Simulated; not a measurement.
## A series of single points on Lu

System: Lu (2 atoms in the cell).
Method: DFT, BLYP, plane waves (420 eV) with PAW, scalar-relativistic, no spin polarisation.

The 5 runs differ only in the geometry, by an even scaling of the cell at fixed fractional positions.

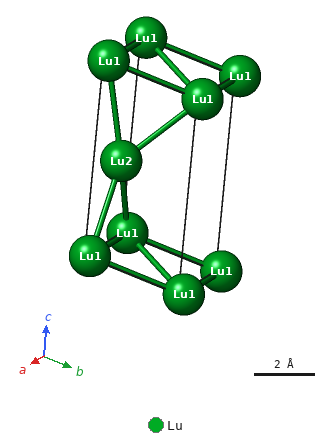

Figure 1. The structure of run 3 (ball-and-stick view of the cell of the calculation, seen slightly off an axis; atoms are numbered from 1 in the order of the input).

## Input of run 3
```yaml
crystal:
  lattice:
    - [-2.3823006826, 1.9511905878, 1.7421118099]
    - [1.9511905878, -2.3823006826, 1.7421118099]
    - [4.2690779756, 4.2690779756, -2.5316907382]
  atoms:
    - { symbol: Lu, position: [0.9583898942, 0.0416101058, 1.0] }
    - { symbol: Lu, position: [0.7916101058, 0.2083898942, 0.5] }
hamiltonian:
  xc: blyp
  pseudopotentials:
    kind: paw
    paw:
      Lu: "pseudopotentials/Lu.paw"
basis:
  ecutwfc: 420
  fft_grid_basis: typed
kpoints:
  mp_grid: { grid: [13, 13, 7], shift: [0, 0, 0] }
magnetization:
  spin_polarized: false
scf:
  occupations: { method: fermi_dirac, width: 0.1 }
  lower_state_search: "off"
output:
  stress: true
```

Run 4 differs from it as follows:
```diff
-    - [-2.3823006826, 1.9511905878, 1.7421118099]
-    - [1.9511905878, -2.3823006826, 1.7421118099]
-    - [4.2690779756, 4.2690779756, -2.5316907382]
+    - [-2.4136503393, 1.9768670927, 1.7650369627]
+    - [1.9768670927, -2.4136503393, 1.7650369627]
+    - [4.3252564966, 4.3252564966, -2.565006279]
```

## Results, with one run withheld

| run | volume per atom (Å³) | free energy per atom, from the lowest run given (meV) | pressure (GPa) |
| --- | --- | --- | --- |
| 1 | 26.281 | 72.05 | 7.09 |
| 2 | 28.670 | 7.03 | 1.95 |
| 3 | 29.864 | 0.00 | 0.00 |
| 4 | 31.059 | ? | ? |
| 5 | 32.253 | 23.42 | −2.96 |

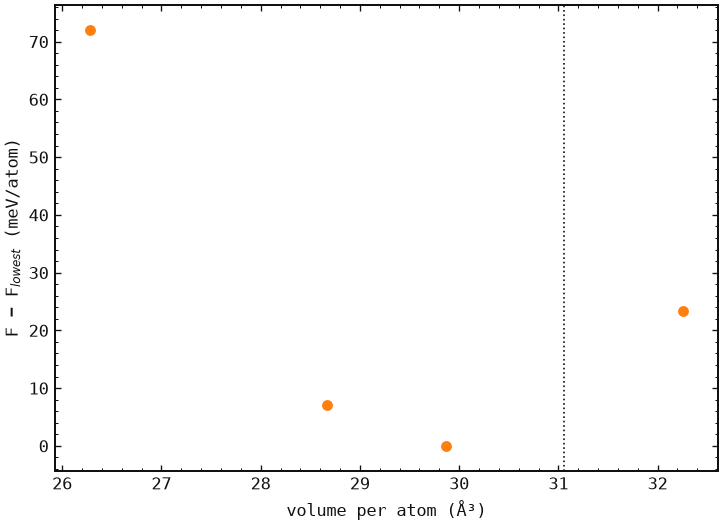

Figure 2. Free energy per atom of the runs given; the dotted line marks run 4.

Estimate the energy of run 4 from the others.

A quadratic polynomial in V^(−2/3) (the Birch–Murnaghan form), fitted to the 4 runs given, misses them by at most 0.12 meV per atom. With x = V^(−2/3) − 0.10562 Å⁻², it reads F = 2.5605 + 2878 x + 8.4962e+05 x² (meV per atom). At run 4 it gives 6.41 meV per atom, and the run itself gives 6.20. The slope of the fit gives a pressure −dF/dV of −1.61 GPa there, and the run prints −1.62 GPa. The fit has its minimum at 29.848 Å³ per atom, where V d²F/dV² gives 43.8 GPa. Cell shape and fractional positions are held, so this is the stiffness under even scaling; the relaxed bulk modulus wasn't computed.

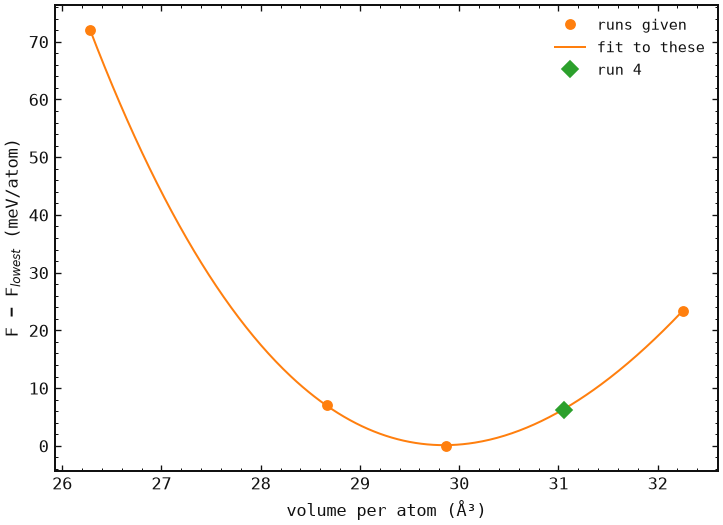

Figure 3. The fit and the withheld run.

## Output, shortened to warnings, some set-up lines, iterations and results (run 4)
```
Basis set: ecut = 420 eV, 1201 PW (Γ), exchange–correlation on 48×48×90 points (8 copies of the dense FFT grid, shifted against one another)
Symmetry: 4 space group operations
k-points: 322 of 1183
Initial density: superposition of atomic densities (neutral atoms: chi_scale 0, normalization atom), corrected by the library's trained network
[...]
SCF iter   1: F=—  HF=-29511.849596 eV  |F-HF|=—  |Δ(HF+E_count)|=         —  Δρ=5.04e-3  dr2=1.11e-2  ethr=1.77e-3  ⟨swp⟩=5.2  Hψ=42971  notcnv=0
SCF iter   2: F=—  HF=-29511.839381 eV  |F-HF|=—  |Δ(HF+E_count)|=   1.02e-2  Δρ=3.01e-3  dr2=5.19e-3  ethr=2.23e-5  ⟨swp⟩=2.7  Hψ=22215  notcnv=0
SCF iter   3: F=—  HF=-29511.844027 eV  |F-HF|=—  |Δ(HF+E_count)|=   4.65e-3  Δρ=2.58e-3  dr2=3.74e-3  ethr=1.04e-5  ⟨swp⟩=3.0  Hψ=22707  notcnv=0  recentre
SCF iter   4: F=—  HF=-29511.839315 eV  |F-HF|=—  |Δ(HF+E_count)|=   4.71e-3  Δρ=1.07e-3  dr2=1.13e-3  ethr=7.48e-6  ⟨swp⟩=3.5  Hψ=27473  notcnv=0
SCF iter   5: F=—  HF=-29511.839118 eV  |F-HF|=—  |Δ(HF+E_count)|=   1.98e-4  Δρ=2.39e-4  dr2=3.43e-5  ethr=2.26e-6  ⟨swp⟩=2.9  Hψ=24761  notcnv=0
SCF iter   6: F=—  HF=-29511.839102 eV  |F-HF|=—  |Δ(HF+E_count)|=   1.60e-5  Δρ=6.08e-5  dr2=3.22e-6  ethr=6.87e-8  ⟨swp⟩=3.1  Hψ=22914  notcnv=0
SCF iter   7: F=—  HF=-29511.839101 eV  |F-HF|=—  |Δ(HF+E_count)|=   9.26e-7  Δρ=3.60e-5  dr2=7.74e-7  ethr=6.45e-9  ⟨swp⟩=2.6  Hψ=21973  notcnv=0
SCF iter   8: F=—  HF=-29511.839100 eV  |F-HF|=—  |Δ(HF+E_count)|=   1.13e-6  Δρ=6.69e-6  dr2=2.79e-8  ethr=2.00e-10  ⟨swp⟩=5.8  Hψ=68727  notcnv=0
SCF iter   9: F=-29511.839100 eV  HF=-29511.839100 eV  |F-HF|=3.42e-9  |Δ(HF+E_count)|=   4.27e-8  Δρ=8.93e-7  dr2=5.12e-10  ethr=5.58e-11  ⟨swp⟩=6.9  Hψ=52900  notcnv=0
SCF 1 converged in 9 iterations: F = -29511.839100 eV  dr2 = 5.12e-10
SCF converged after 9 iterations
Free energy (F): -29511.839100 eV
Harris-Foulkes:  -29511.839100 eV  (|F-HF|=3.42e-9)
Internal energy: -29511.724576 eV  (E = F + TS)
E sigma→0 (E₀):  -29511.781838 eV
Entropy (-TS):   -0.114524 eV (-57.262 meV/atom)
Fermi energy:    13.218521 eV
--- Per-component energies (eV) ---
  E_band       = -43.040742
  E_kinetic    = 833.251224
  E_local      = -13757.104908  (includes V_loc(G=0)·N_el)
  E_nonlocal   = 1145.704470
  E_hartree    = 5764.275583
  E_xc         = -428.697499
  E_vxc        = -505.905552  (∫ρ·V_xc dr)
  E_paw        = -14802.722078  (= ΣΔE_a)
  E_vpaw       = 712.460824  (= ΣTr[D̂ρ^β])
  E_aug_tail   = 0.000064  (compensation charges beyond the density's cutoff)
  E_ewald      = -8266.501447
  E_core_change = 0.070015  (= ΣΔE_core)
  E_smearing   = -0.114524  (= −TS)
  E_closure    = -0.000000  (closes the sum)
  Σ components = -29511.839100   (vs F -29511.839100, Δ=0.00e0)
--- Stress (GPa, compression-positive) ---
       -1.615069       0.013021      -0.007008
        0.013021      -1.615069      -0.007008
       -0.007008      -0.007008      -1.618296
  P = ⅓ Tr σ = -1.6161 GPa (-16.161 kbar)
```

Time and hardware: 5 timed runs behind this (BLYP equation of state; inputs of 2 atoms) took 17 to 20 s of wall time each (median 19 s), on 2 threads (processor not recorded). The program was a development build.
